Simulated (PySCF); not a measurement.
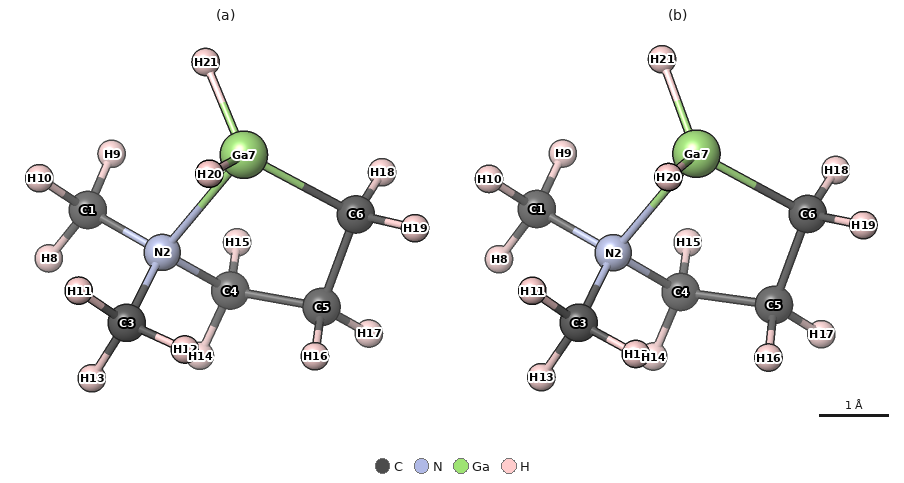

The structure of C5H14GaN before (left) and after (right) a relaxation, at one scale.

Style: ball-and-stick. Shown from a free direction.

The start comes from GFN2-xTB. Its atoms were then displaced at random by about 0.01 Å.

Method: PySCF, PBE0-D3(BJ)/def2-SVP geometry optimisation, gas phase. 

Summarise the run.

Answer. The largest move after the best rigid fit is that of H20, 0.12 Å. By element the largest moves are H 0.12 Å, C 0.05 Å, Ga 0.02 Å, N 0.02 Å. Some distances before and after: C1–N2 1.424 → 1.461 Å, C4–H15 1.069 → 1.102 Å, N2–Ga7 2.156 → 2.181 Å, Ga7–H21 1.561 → 1.586 Å. Bond angles that change, for instance: H20–Ga7–H21 111.5° → 117.9°, C6–Ga7–H20 124.1° → 119.4°, Ga7–C6–H19 117.4° → 113.3°. After 7 geometry steps the energy has fallen by 0.153 eV. Cost: 6.4 min on 1 thread of Intel(R) Xeon(R) Processor @ 2.50GHz, with other jobs on the host.
